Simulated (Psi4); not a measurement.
## Run report: C2F3N, single-point calculation

C2F3N, SMILES N#CC(F)(F)F, computed with MP2/aug-cc-pVDZ, RHF (Psi4 1.11).

The geometry comes from this level: PBE0-D4/def2-TZVP.

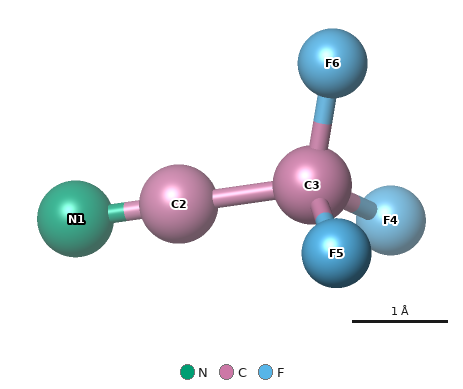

**Figure 1.** The input geometry (ball-and-stick view, seen at a tilt; atoms are numbered from 1 in the order of the input). Bond lengths as drawn: C–C 1.48 Å, C–F 1.33 Å and C–N 1.15 Å.

### Summary

- outcome: converged
- total energy: −429.551974 hartree
- SCF energy: −428.530786 hartree
- MP2 energy: −429.551974 hartree
- correlation energy: −1.021187 hartree
- basis functions: 138
- HOMO of the SCF reference: −14.46 eV
- LUMO of the SCF reference: 1.75 eV
- hardware: 1 thread of Intel Xeon (Granite Rapids), 12 GiB of memory available, shared host
- wall time: 2.5 s
- peak memory: 0.32 GiB

### Input file (c2f3n.inp)
```
memory 1.6 GB

molecule {
  0 1
  N      1.022100    -1.705100     0.893500
  C      0.486200    -0.810600     0.417800
  C     -0.206400     0.345600    -0.197200
  F     -1.316000    -0.055800    -0.802300
  F      0.581500     0.927000    -1.091500
  F     -0.525200     1.234800     0.733600
  symmetry c1
}

set {
  basis aug-cc-pVDZ
  scf_type df
  num_frozen_docc 6
  basis_guess true
}

energy_value, wavefunction = energy("mp2", return_wfn=True)
print_variables()
```

Launched with:
```bash
psi4 -i c2f3n.inp -o c2f3n.out -n 1
```

### The program's output
```
Psi4 1.11 release

  //>>>>>>>>>>>>>>>>>>>>>>>>>>>>>>>>>>>//
  //      Guess SCF, pcseg-0 Basis     //
  //<<<<<<<<<<<<<<<<<<<<<<<<<<<<<<<<<<<//

   => Loading Basis Set <=

    Name: PCSEG-0
    Role: ORBITAL
    Keyword: BASIS

         ---------------------------------------------------------
                           SCF Castup computation
         ---------------------------------------------------------
                                   SCF
                              RHF Reference
                        1 Threads,   1525 MiB Core
         ---------------------------------------------------------

  ==> Geometry <==

    Molecular point group: c1
    Full point group: C1

    Geometry (in Angstrom), charge = 0, multiplicity = 1:

       Center              X                  Y                   Z               Mass
    ------------   -----------------  -----------------  -----------------  -----------------
         N            1.088018522882    -1.816196697622     0.965953948360    14.003074004430
         C            0.552118522882    -0.921696697622     0.490253948360    12.000000000000
         C           -0.140481477118     0.234503302378    -0.124746051640    12.000000000000
         F           -1.250081477118    -0.166896697622    -0.729846051640    18.998403162730
         F            0.647418522882     0.815903302378    -1.019046051640    18.998403162730
         F           -0.459281477118     1.123703302378     0.806053948360    18.998403162730

  Running in c1 symmetry.

  Rotational constants: A =      0.19081  B =      0.09887  C =      0.09887 [cm^-1]
  Rotational constants: A =   5720.44520  B =   2964.19678  C =   2964.08746 [MHz]
  Nuclear repulsion =  232.270648827243065

  Charge       = 0
  Multiplicity = 1
  Electrons    = 46
  Nalpha       = 23
  Nbeta        = 23

  ==> Algorithm <==

  SCF Algorithm Type is DF.
  DIIS enabled.
  MOM disabled.
  Fractional occupation disabled.
  Guess Type is SAD.
  Energy threshold   = 1.00e-08
  Density threshold  = 1.00e-08
  Integral threshold = 1.00e-12

  ==> Primary Basis <==

  Basis Set: PCSEG-0
    Blend: PCSEG-0
    Number of shells: 30
    Number of basis functions: 54
    Number of Cartesian functions: 54
    Spherical Harmonics?: true
    Max angular momentum: 1

   => Loading Basis Set <=

    Name: (PCSEG-0 AUX)
    Role: JKFIT
    Keyword: DF_BASIS_SCF

  ==> Integral Setup <==

  DFHelper Memory: AOs need 0.012 GiB; user supplied 1.118 GiB.
  SCF_SUBTYPE=INCORE selected. In-core MEM_DF algorithm will be used.
  Using in-core AOs.

  ==> MemDFJK: Density-Fitted J/K Matrices <==

    J tasked:                   Yes
    K tasked:                   Yes
    wK tasked:                   No
    Memory [MiB]:              1144
    Algorithm:                 Core
    Schwarz Cutoff:           1E-12
    Mask sparsity (%):       4.8011
    Fitting Condition:        1E-10

   => Auxiliary Basis Set <=

  Basis Set: (PCSEG-0 AUX)
    Blend: DEF2-UNIVERSAL-JKFIT
    Number of shells: 150
    Number of basis functions: 458
    Number of Cartesian functions: 550
    Spherical Harmonics?: true
    Max angular momentum: 4

  Minimum eigenvalue in the overlap matrix is 3.1593221759E-03.
  Reciprocal condition number of the overlap matrix is 8.1077662865E-04.
    Using symmetric orthogonalization.

  ==> Pre-Iterations <==

  SCF Guess: Superposition of Atomic Densities via on-the-fly atomic UHF (no occupation information).

   -------------------------
    Irrep   Nso     Nmo
   -------------------------
     A         54      54
   -------------------------
    Total      54      54
   -------------------------

  ==> Iterations <==

                           Total Energy        Delta E     RMS |[F,P]|

   @DF-RHF iter SAD:  -426.40863339904513   -4.26409e+02   0.00000e+00
   @DF-RHF iter   1:  -427.01746104866726   -6.08828e-01   1.10855e-02 ADIIS/DIIS
   @DF-RHF iter   2:  -427.09784152182550   -8.03805e-02   9.05325e-03 ADIIS/DIIS
   @DF-RHF iter   3:  -427.18993046450794   -9.20889e-02   1.29811e-03 ADIIS/DIIS
   @DF-RHF iter   4:  -427.19228516820056   -2.35470e-03   4.92093e-04 ADIIS/DIIS
   @DF-RHF iter   5:  -427.19265015898355   -3.64991e-04   1.10733e-04 ADIIS/DIIS
   @DF-RHF iter   6:  -427.19267632134228   -2.61624e-05   2.90991e-05 DIIS
   @DF-RHF iter   7:  -427.19267892794352   -2.60660e-06   4.76631e-06 DIIS
   @DF-RHF iter   8:  -427.19267898801218   -6.00687e-08   6.93239e-07 DIIS
   @DF-RHF iter   9:  -427.19267898934891   -1.33673e-09   1.59911e-07 DIIS
   @DF-RHF iter  10:  -427.19267898941865   -6.97469e-11   2.69483e-08 DIIS
   @DF-RHF iter  11:  -427.19267898942104   -2.38742e-12   4.61011e-09 DIIS
  Energy and wave function converged.

  ==> Post-Iterations <==

    Orbital Energies [Eh]
    ---------------------

    Doubly Occupied:

       1A    -26.404190     2A    -26.403985     3A    -26.403967
       4A    -15.672669     5A    -11.617043     6A    -11.356273
       7A     -1.810240     8A     -1.699604     9A     -1.699576
      10A     -1.325120    11A     -1.078519    12A     -0.934941
      13A     -0.881677    14A     -0.881670    15A     -0.760747
      16A     -0.760739    17A     -0.714963    18A     -0.714952
      19A     -0.702576    20A     -0.698229    21A     -0.621256
      22A     -0.555103    23A     -0.555102

    Virtual:

      24A      0.120213    25A      0.120217    26A      0.240658
      27A      0.393886    28A      0.421681    29A      0.421709
      30A      0.479212    31A      0.642581    32A      0.851471
      33A      0.907191    34A      0.907196    35A      1.014852
      36A      1.014857    37A      1.082695    38A      1.186340
      39A      1.251607    40A      1.488038    41A      1.488042
      42A      1.698265    43A      1.698279    44A      1.796414
      45A      1.972543    46A      2.098413    47A      2.098439
      48A      2.243595    49A      2.372547    50A      2.372577
      51A      2.464774    52A      2.607690    53A      2.607742
      54A      2.774778

    Final Occupation by Irrep:
              A
    DOCC [    23 ]
    NA   [    23 ]
    NB   [    23 ]

  @DF-RHF Final Energy:  -427.19267898942104

   => Energetics <=

    Nuclear Repulsion Energy =            232.2706488272430647
    One-Electron Energy =               -1050.4203751409072538
    Two-Electron Energy =                 390.9570473242430921
    Total Energy =                       -427.1926789894210401

Computation Completed

  //>>>>>>>>>>>>>>>>>>>>>>>>>>>>>>>>>>>//
  //                SCF                //
  //<<<<<<<<<<<<<<<<<<<<<<<<<<<<<<<<<<<//

   => Loading Basis Set <=

    Name: AUG-CC-PVDZ
    Role: ORBITAL
    Keyword: BASIS

         ---------------------------------------------------------
                                   SCF
                              RHF Reference
                        1 Threads,   1525 MiB Core
         ---------------------------------------------------------

  ==> Geometry <==

    Molecular point group: c1
    Full point group: C1

    Geometry (in Angstrom), charge = 0, multiplicity = 1:

       Center              X                  Y                   Z               Mass
    ------------   -----------------  -----------------  -----------------  -----------------
         N            1.088018522882    -1.816196697622     0.965953948360    14.003074004430
         C            0.552118522882    -0.921696697622     0.490253948360    12.000000000000
         C           -0.140481477118     0.234503302378    -0.124746051640    12.000000000000
         F           -1.250081477118    -0.166896697622    -0.729846051640    18.998403162730
         F            0.647418522882     0.815903302378    -1.019046051640    18.998403162730
         F           -0.459281477118     1.123703302378     0.806053948360    18.998403162730

  Running in c1 symmetry.

  Rotational constants: A =      0.19081  B =      0.09887  C =      0.09887 [cm^-1]
  Rotational constants: A =   5720.44520  B =   2964.19678  C =   2964.08746 [MHz]
  Nuclear repulsion =  232.270648827243065

  Charge       = 0
  Multiplicity = 1
  Electrons    = 46
  Nalpha       = 23
  Nbeta        = 23

  ==> Algorithm <==

  SCF Algorithm Type is DF.
  DIIS enabled.
  MOM disabled.
  Fractional occupation disabled.
  Guess Type is SAD.
  Energy threshold   = 1.00e-08
  Density threshold  = 1.00e-08
  Integral threshold = 1.00e-12

  ==> Primary Basis <==

  Basis Set: AUG-CC-PVDZ
    Blend: AUG-CC-PVDZ
    Number of shells: 54
    Number of basis functions: 138
    Number of Cartesian functions: 150
    Spherical Harmonics?: true
    Max angular momentum: 2

   => Loading Basis Set <=

    Name: (AUG-CC-PVDZ AUX)
    Role: JKFIT
    Keyword: DF_BASIS_SCF

  Computing basis projection from PCSEG-0 to AUG-CC-PVDZ

  ==> Integral Setup <==

  DFHelper Memory: AOs need 0.078 GiB; user supplied 1.118 GiB.
  SCF_SUBTYPE=INCORE selected. In-core MEM_DF algorithm will be used.
  Using in-core AOs.

  ==> MemDFJK: Density-Fitted J/K Matrices <==

    J tasked:                   Yes
    K tasked:                   Yes
    wK tasked:                   No
    Memory [MiB]:              1144
    Algorithm:                 Core
    Schwarz Cutoff:           1E-12
    Mask sparsity (%):       0.0000
    Fitting Condition:        1E-10

   => Auxiliary Basis Set <=

  Basis Set: (AUG-CC-PVDZ AUX)
    Blend: AUG-CC-PVDZ-JKFIT
    Number of shells: 168
    Number of basis functions: 516
    Number of Cartesian functions: 606
    Spherical Harmonics?: true
    Max angular momentum: 3

  Minimum eigenvalue in the overlap matrix is 5.2714295569E-05.
  Reciprocal condition number of the overlap matrix is 6.3552855892E-06.
    Using symmetric orthogonalization.

  ==> Pre-Iterations <==

  SCF Guess: Orbitals guess was supplied from a previous computation.

   -------------------------
    Irrep   Nso     Nmo
   -------------------------
     A        138     138
   -------------------------
    Total     138     138
   -------------------------

  ==> Iterations <==

                           Total Energy        Delta E     RMS |[F,P]|

   @DF-RHF iter   0:  -428.28705567473872   -4.28287e+02   6.71569e-03
   @DF-RHF iter   1:  -428.51994518252434   -2.32890e-01   1.08495e-03 ADIIS/DIIS
   @DF-RHF iter   2:  -428.52986732099453   -9.92214e-03   3.67328e-04 ADIIS/DIIS
   @DF-RHF iter   3:  -428.53069115863445   -8.23838e-04   8.40921e-05 DIIS
   @DF-RHF iter   4:  -428.53075888964094   -6.77310e-05   5.58953e-05 DIIS
   @DF-RHF iter   5:  -428.53078490519010   -2.60155e-05   9.05914e-06 DIIS
   @DF-RHF iter   6:  -428.53078613971286   -1.23452e-06   4.14753e-06 DIIS
   @DF-RHF iter   7:  -428.53078636524378   -2.25531e-07   9.11227e-07 DIIS
   @DF-RHF iter   8:  -428.53078637730226   -1.20585e-08   2.05943e-07 DIIS
   @DF-RHF iter   9:  -428.53078637795483   -6.52562e-10   3.34282e-08 DIIS
   @DF-RHF iter  10:  -428.53078637797296   -1.81331e-11   5.99824e-09 DIIS
  Energy and wave function converged.

  ==> Post-Iterations <==

    Orbital Energies [Eh]
    ---------------------

    Doubly Occupied:

       1A    -26.400890     2A    -26.400880     3A    -26.400849
       4A    -15.648069     5A    -11.596889     6A    -11.335548
       7A     -1.794258     8A     -1.694300     9A     -1.694277
      10A     -1.283331    11A     -1.071234    12A     -0.925880
      13A     -0.881371    14A     -0.881365    15A     -0.758766
      16A     -0.758759    17A     -0.712791    18A     -0.712781
      19A     -0.695054    20A     -0.694304    21A     -0.609471
      22A     -0.531422    23A     -0.531421

    Virtual:

      24A      0.064428    25A      0.071607    26A      0.086783
      27A      0.086784    28A      0.118127    29A      0.118128
      30A      0.124996    31A      0.136911    32A      0.136913
      33A      0.197043    34A      0.224878    35A      0.224879
      36A      0.236176    37A      0.245613    38A      0.245618
      39A      0.274771    40A      0.313902    41A      0.330288
      42A      0.330302    43A      0.336001    44A      0.357730
      45A      0.357733    46A      0.362758    47A      0.411159
      48A      0.422902    49A      0.422926    50A      0.435643
      51A      0.443396    52A      0.443399    53A      0.506659
      54A      0.506671    55A      0.516455    56A      0.598272
      57A      0.641527    58A      0.645308    59A      0.645326
      60A      0.709738    61A      0.709752    62A      0.774056
      63A      0.774082    64A      0.777233    65A      0.864122
      66A      0.864133    67A      0.871852    68A      0.951252
      69A      0.951265    70A      0.992780    71A      1.026905
      72A      1.026910    73A      1.106620    74A      1.106640
      75A      1.222009    76A      1.286714    77A      1.286731
      78A      1.315034    79A      1.399702    80A      1.483074
      81A      1.483106    82A      1.505295    83A      1.505315
      84A      1.556276    85A      1.565266    86A      1.579791
      87A      1.579815    88A      1.659585    89A      1.659600
      90A      1.663686    91A      1.710058    92A      1.710075
      93A      1.714996    94A      1.715021    95A      1.774587
      96A      1.796735    97A      1.796744    98A      1.860506
      99A      1.985911   100A      1.985912   101A      2.038125
     102A      2.052678   103A      2.052703   104A      2.059497
     105A      2.343622   106A      2.343667   107A      2.348469
     108A      2.428372   109A      2.457749   110A      2.554906
     111A      2.554955   112A      2.569595   113A      2.593481
     114A      2.593498   115A      2.689539   116A      2.689569
     117A      3.067823   118A      3.067841   119A      3.322060
     120A      3.477526   121A      3.586297   122A      3.586347
     123A      3.787110   124A      4.854961   125A      4.885292
     126A      4.885298   127A      4.919529   128A      4.919535
     129A      4.931570   130A      4.981084   131A      4.989769
     132A      4.989778   133A      5.029797   134A      5.029808
     135A      5.104532   136A      5.131997   137A      5.215254
     138A      5.215264

    Final Occupation by Irrep:
              A
    DOCC [    23 ]
    NA   [    23 ]
    NB   [    23 ]

  @DF-RHF Final Energy:  -428.53078637797296

   => Energetics <=

    Nuclear Repulsion Energy =            232.2706488272430647
    One-Electron Energy =               -1053.5750532776792170
    Two-Electron Energy =                 392.7736180724631367
    Total Energy =                       -428.5307863779729587

Computation Completed

Properties will be evaluated at   0.000000,   0.000000,   0.000000 [a0]

Properties computed using the SCF density matrix

 Multipole Moments:

 ------------------------------------------------------------------------------------
     Multipole            Electronic (a.u.)      Nuclear  (a.u.)        Total (a.u.)
 ------------------------------------------------------------------------------------

 L = 1.  Multiply by 2.5417464519 to convert [e a0] to [Debye]
 Dipole X            :         -1.2528301            0.9986296           -0.2542005
 Dipole Y            :          2.0912490           -1.6670183            0.4242307
 Dipole Z            :         -1.1123699            0.8866248           -0.2257451
 Magnitude           :                                                    0.5436455

 ------------------------------------------------------------------------------------

	total time  =          1 seconds =       0.02 minutes

  //>>>>>>>>>>>>>>>>>>>>>>>>>>>>>>>>>>>//
  //               DFMP2               //
  //<<<<<<<<<<<<<<<<<<<<<<<<<<<<<<<<<<<//

   => Loading Basis Set <=

    Name: (AUG-CC-PVDZ AUX)
    Role: RIFIT
    Keyword: DF_BASIS_MP2

	 --------------------------------------------------------
	                          DF-MP2
	      2nd-Order Density-Fitted Moller-Plesset Theory
	              RMP2 Wavefunction,   1 Threads

	 --------------------------------------------------------

   => Auxiliary Basis Set <=

  Basis Set: (AUG-CC-PVDZ AUX)
    Blend: AUG-CC-PVDZ-RI
    Number of shells: 132
    Number of basis functions: 432
    Number of Cartesian functions: 516
    Spherical Harmonics?: true
    Max angular momentum: 3

	 --------------------------------------------------------
	                 NBF =   138, NAUX =   432
	 --------------------------------------------------------
	   CLASS    FOCC     OCC    AOCC    AVIR     VIR    FVIR
	   PAIRS       6      23      17     115     115       0
	 --------------------------------------------------------

	-----------------------------------------------------------
	 ==================> DF-MP2 Energies <====================
	-----------------------------------------------------------
	 Reference Energy          =    -428.5307863779729587 [Eh]
	 Singles Energy            =      -0.0000000000000000 [Eh]
	 Same-Spin Energy          =      -0.2824285902499349 [Eh]
	 Opposite-Spin Energy      =      -0.7387587650138425 [Eh]
	 Correlation Energy        =      -1.0211873552637774 [Eh]
	 Total Energy              =    -429.5519737332367640 [Eh]
	-----------------------------------------------------------
	 ================> DF-SCS-MP2 Energies <==================
	-----------------------------------------------------------
	 SCS Same-Spin Scale       =       0.3333333333333333 [-]
	 SCS Opposite-Spin Scale   =       1.2000000000000000 [-]
	 SCS Same-Spin Energy      =      -0.0941428634166450 [Eh]
	 SCS Opposite-Spin Energy  =      -0.8865105180166110 [Eh]
	 SCS Correlation Energy    =      -0.9806533814332559 [Eh]
	 SCS Total Energy          =    -429.5114397594061870 [Eh]
	-----------------------------------------------------------

	total time  =          0 seconds =       0.00 minutes

  Variable Map:
  ----------------------------------------------------------------------------
  "CURRENT CORRELATION ENERGY"           =>      -1.021187355264
  "CURRENT ENERGY"                       =>    -429.551973733237
  "CURRENT REFERENCE ENERGY"             =>    -428.530786377973
  "CUSTOM SCS-MP2 CORRELATION ENERGY"    =>      -0.980653381433
  "CUSTOM SCS-MP2 TOTAL ENERGY"          =>    -429.511439759406
  "DD SOLVATION ENERGY"                  =>       0.000000000000
  "HF KINETIC ENERGY"                    =>     428.034094601201
  "HF POTENTIAL ENERGY"                  =>    -856.564880979174
  "HF TOTAL ENERGY"                      =>    -428.530786377973
  "HF VIRIAL RATIO"                      =>       2.001160402368
  "MP2 CORRELATION ENERGY"               =>      -1.021187355264
  "MP2 DOUBLES ENERGY"                   =>      -1.021187355264
  "MP2 OPPOSITE-SPIN CORRELATION ENERGY" =>      -0.738758765014
  "MP2 SAME-SPIN CORRELATION ENERGY"     =>      -0.282428590250
  "MP2 SINGLES ENERGY"                   =>      -0.000000000000
  "MP2 TOTAL ENERGY"                     =>    -429.551973733237
  "NUCLEAR REPULSION ENERGY"             =>     232.270648827243
  "ONE-ELECTRON ENERGY"                  =>   -1053.575053277679
  "PCM POLARIZATION ENERGY"              =>       0.000000000000
  "PE ENERGY"                            =>       0.000000000000
  "SCF ITERATION ENERGY"                 =>    -428.530786377973
  "SCF ITERATIONS"                       =>      10.000000000000
  "SCF TOTAL ENERGY"                     =>    -428.530786377973
  "SCS-MP2 CORRELATION ENERGY"           =>      -0.980653381433
  "SCS-MP2 TOTAL ENERGY"                 =>    -429.511439759406
  "TWO-ELECTRON ENERGY"                  =>     392.773618072463

  Array Variable Map:
  ----------------------------------------------------------------------------
  "CURRENT DIPOLE"                       =>      -0.254200471637 ... -0.225745131784 1 by 3
  "SCF DIPOLE"                           =>      -0.254200471637 ... -0.225745131784 1 by 3
  "SCF TOTAL ENERGIES"                   =>    -428.287055674739 ... -428.530786377973 1 by 11

    Psi4 run time: 0:00:01.77
```

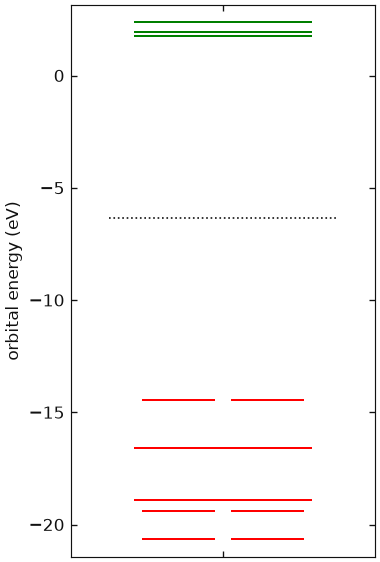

**Figure 2.** Orbital energies near the frontier (SCF reference); the dotted line parts filled from empty levels, and levels within 0.02 eV of each other stand side by side. Highest filled −14.46 eV, lowest empty 1.75 eV, 16.21 eV apart.
